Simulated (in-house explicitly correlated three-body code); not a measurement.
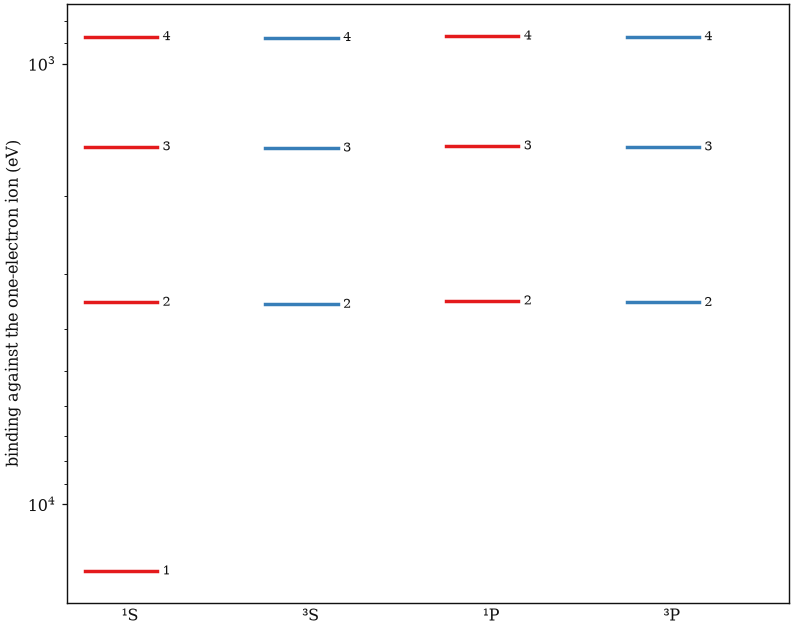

Two electrons around a point charge Z = 32.929. Computed variationally in 260 exponentially correlated functions with an in-house code, non-relativistic, converged to about 10⁻⁸ of the energy. The plot shows the bound S and P states that converged, by term and principal number n, on a logarithmic scale of binding.

**Describe the level scheme.**

The ground state is bound by 14.20 keV. The n = 2 states drawn run, from the deepest, 2 ³S (3521 eV), 2 ³P (3488 eV), 2 ¹S (3484 eV), 2 ¹P (3460 eV). Exchange puts 2 ³S below 2 ¹S by 37.5 eV and 2 ³P below 2 ¹P by 28.3 eV. Quantum defects n − (Z − 1)/√(2 E(binding)): 2 ³S 0.015, 2 ³P 0.006, 2 ¹S 0.005, 2 ¹P −0.002.

Run time: the run behind this took 68 s (wall time) on one thread of Arm Neoverse N1. The host was shared, so the time is rough.
